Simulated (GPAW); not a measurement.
# Eigenchannels: carbon nanotube (4, 4); a C-C pair replaced by N-N

The transmission of a carbon nanotube (4, 4); a C-C pair replaced by N-N is taken apart here into eigenchannels, independent ways through the junction (PBE in GPAW). They are numbered by size at each energy, so that one number can stand for different waves at different energies. At some energies further channels pass something, which are left out here. The atoms stand where they were built, without relaxation. Both spins are treated alike.

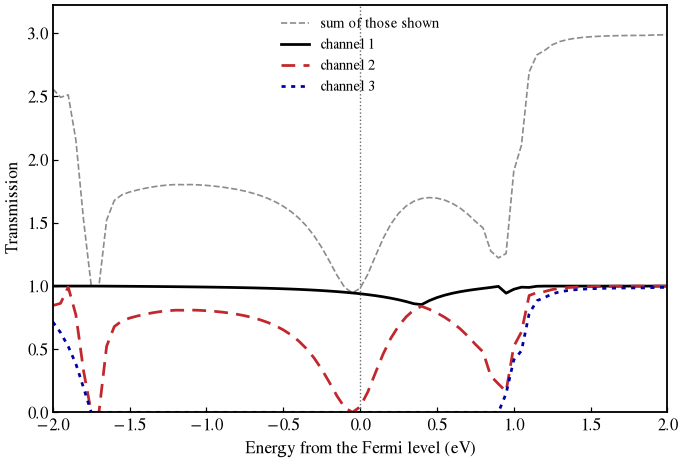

At the Fermi level channel 1, channel 2 and channel 3 pass 0.94, 0.04 and 0.00 of an electron wave for each spin; at low temperature one of them carries about 95 % of the current.

Unless a measurement is named, the values are calculated.

Measured cost: 25 min on 1 thread of AMD EPYC 9R14 (Zen 4), shared host (GPAW, transmission, PBE, LCAO, C95N, 192 atoms, k-mesh 1×1×3, basis szp(dzp), transverse mesh 1×1).
